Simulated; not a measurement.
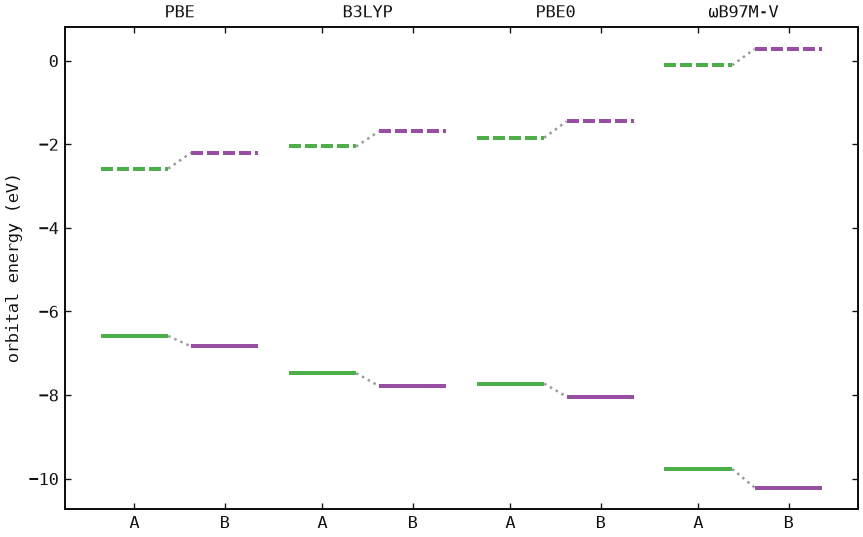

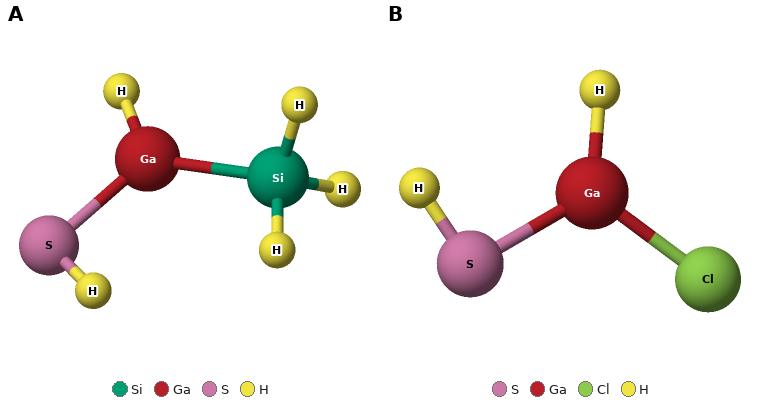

One change: A, GaSiH₅S (SMILES [SiH3][GaH][SH]), becomes B, GaH₂SCl (SMILES [SH][GaH][Cl]). SiH₃ on Ga is replaced by Cl. HOMO (solid) and LUMO (dashed) computed in def2-TZVPP at PBE0-D4/def2-TZVP geometries, both minima by their frequencies, gas phase. Empty levels above zero depend strongly on the basis.

**What does the change do to HOMO and LUMO?**

PBE: the HOMO falls by 0.25 eV, the LUMO rises by 0.38 eV, and the separation goes from 4.00 to 4.63 eV. B3LYP: the HOMO falls by 0.31 eV, the LUMO rises by 0.36 eV, and the separation goes from 5.42 to 6.09 eV. PBE0: the HOMO falls by 0.31 eV, the LUMO rises by 0.39 eV, and the separation goes from 5.88 to 6.59 eV. ωB97M-V: the HOMO falls by 0.45 eV, the LUMO rises by 0.39 eV, and the separation goes from 9.66 to 10.50 eV.

**Do the functionals agree on the effect?**

They agree on the direction for both levels; the HOMO shift lies between −0.45 and −0.25 eV and the LUMO shift between 0.36 and 0.39 eV, while the separations themselves differ by up to 5.9 eV between functionals.
